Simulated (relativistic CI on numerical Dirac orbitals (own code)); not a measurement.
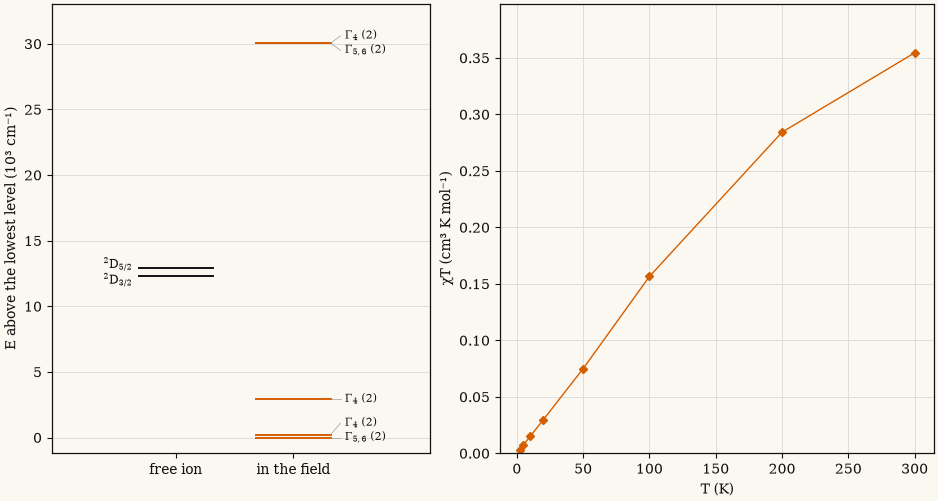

V⁴⁺ (3d) in a field of D3d symmetry with 10Dq = 30,050, Dσ = −330, Dτ = −270 cm⁻¹. Labels give the double-group representation and, in brackets, the degeneracy; the lowest 5 of 5 levels are drawn. Computed by relativistic configuration interaction, KLI exchange-only orbitals, Breit term, model QED, valence Slater integrals scaled by 0.75. One open-shell configuration in a parametric field without covalency; powder susceptibility by Van Vleck's formula.

> Describe the ground state and the magnetism.

The free ion's lowest level is ²D₃/₂. The ground level is Γ₅,₆, a Kramers doublet, with total spin S = 0.50 (from expectation values); its principal g values, for an effective spin of 1/2, are 0.00, 0.00 and 0.04. The next level lies at 223 cm⁻¹ (Γ₄). The field lowers the ground state by 12,300 cm⁻¹ against the free ion. χT is close to 0 cm³ K mol⁻¹ at 2 K, 0.0750 at 50 K and 0.355 at 300 K, an effective moment of 1.68 μB at room temperature.
